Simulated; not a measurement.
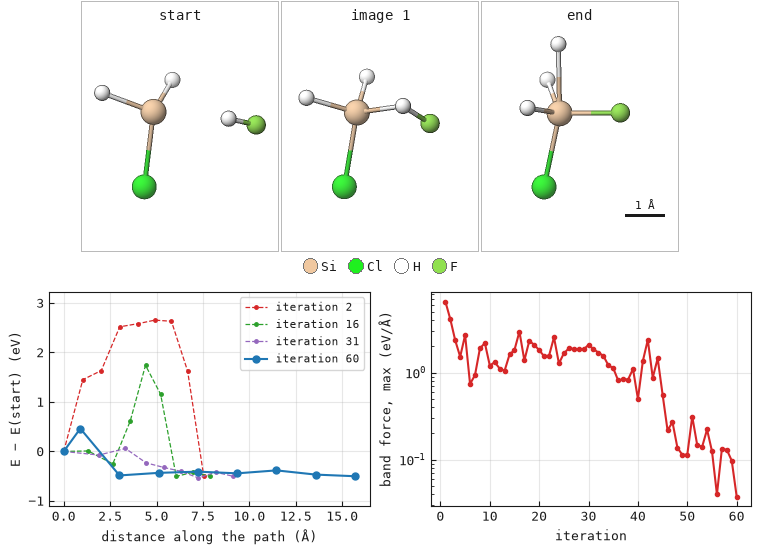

A search for the minimum-energy path of SiH$_{3}$ClF (multiplicity 2), made up at the start of SiH2Cl and HF by the nudged elastic band. Images are numbered from 0 (start) to 8 (end). The plot follows the band through its iterations. Style: ball-and-stick. Shown at a tilt.

Computed with UKS LDA/def2-SVP. Run with 7 movable images; climbing image; force threshold 0.03 eV/Å; iteration limit 60; starting path through a guess of the saddle point.

> How did the profile develop, and is the result final?

The result isn't final. The band hadn't converged when the run stopped after 60 iterations. The largest component of the band force went from 6.5 to 0.038 eV/Å. The barrier read from it is provisional, though the highest image hardly moved in the last two iterations. The first iteration put the highest image at 3.93 eV. The highest point, image 1, lies 0.46 eV above the start and 0.96 eV above the end; the end is at −0.50 eV relative to the start. The profile has 3 maxima (images 1, 4, 6) with a dip at image 2, 5 (−0.49 eV, −0.44 eV), which on an unconverged band is provisional.

Limits of the set-up: the start holds two separate molecules, 2.3 Å apart at their closest, whose relative position is a soft coordinate and is computed without a dispersion correction.

Cost: the LDA/def2-SVP path search behind this (6 atoms in its input) lasted 6.8 min of wall time on one thread of AMD EPYC 7R43 (Zen 3), with a peak memory of 0.14 GiB. Launch command: `dft run input.yaml --threads 1 --pin off --max-ram 2048MiB --backend cpu --events-out ev --progress --plain --runs-dir out`. The host was shared, so the time is rough. The program was a development build.
